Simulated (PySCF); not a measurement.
# C₇H₁₁ClOSi (SMILES C=CCC(=O)/C(Cl)=C\[SiH2]C): what the fields show

Input file:

```
{"job": {"kind": "nmr", "xc": "PBE0", "basis": "pcSseg-1"}, "charge": 0, "multiplicity": 1}
C     -3.771511     0.173056    -1.075302
C     -2.874049     0.598079    -0.207351
C     -2.179468    -0.300927     0.778900
C     -0.724882    -0.370436     0.392985
O     -0.273291    -1.301288    -0.246815
C      0.168143     0.735988     0.755397
Cl    -0.482503     2.035969     1.715826
C      1.435402     0.709303     0.353474
Si     2.085718    -0.743018    -0.681872
C      3.904248    -0.250706    -0.989018
H     -4.070787    -0.860838    -1.123370
H     -4.250653     0.842775    -1.768481
H     -2.581413     1.638292    -0.174964
H     -2.279885     0.108274     1.785571
H     -2.603815    -1.304184     0.732228
H      2.093004     1.522171     0.620609
H      2.110423    -1.970443     0.112435
H      1.425349    -0.780300    -1.986010
H      4.464827    -0.159823    -0.062636
H      3.991290     0.695469    -1.515968
H      4.404933    -1.000470    -1.592983
```

Run with:

```sh
OMP_NUM_THREADS=1 python probes_run.py task.json out
```

Geometry: GFN2-xTB.

Level of theory: PBE0/pcSseg-1, SCF density, gas phase, non-relativistic (PySCF).

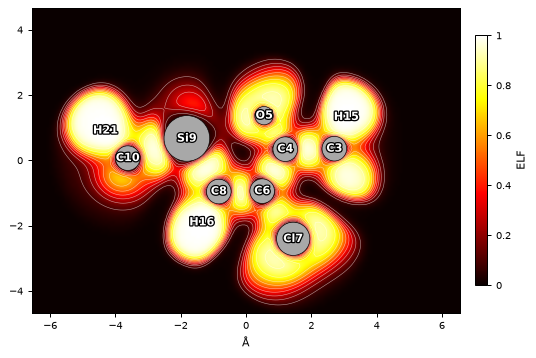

Figure 1. ELF on the plane of atoms Si9, C10 and H21. Grey discs cover the atomic cores.

What do the fields say about this system?

The plane passes through C, O, Cl, Si and H nuclei. C–O (1.22 Å): the ELF peaks at about 0.85 between the atoms; a multiple bond. C–C (1.33 Å): the ELF peaks at about 0.95 between the atoms; a short, multiple covalent bond. C–Cl (1.74 Å): the ELF peaks at about 0.90 between the atoms (a covalent bond). C–Si (1.90 Å): the ELF peaks at about 0.95 between the atoms (a covalent bond). C–H (1.09 Å): the ELF climbs to about 1 towards the hydrogen, as it does in any bond to H; an ordinary covalent bond to hydrogen. The ELF also peaks beside Cl7 and O5, away from the bonds: lone-pair regions.

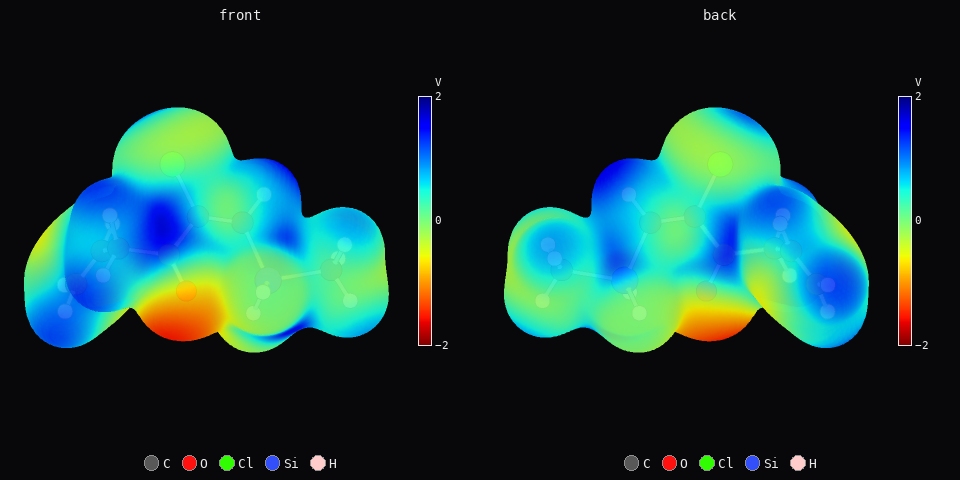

Figure 2. The molecular electrostatic potential painted on the density surface at 0.004 e/bohr³, seen from the front and from behind; the colour scale runs from red (negative) to blue (positive).

Describe the electrostatic potential map.

The most negative region (about −1.5 V, or −35 kcal/mol for a unit charge) lies over O5, the most positive (about +1.6 V, or +37 kcal/mol for a unit charge) over C4, Si9 and H16. Cl7 shows a σ-hole: about +1.1 V, or +25 kcal/mol for a unit charge at the tip opposite its bond, against about +0.3 V on its flanks. O5 is a likely acceptor of a hydrogen bond.

Cost: the PBE0/pcSseg-1 NMR shielding run behind this (21 atoms in its input) took 1.9 min of wall time on one thread of Arm Neoverse N1, with a peak memory of 1.1 GiB. The host was shared with other jobs, which can slow a run.
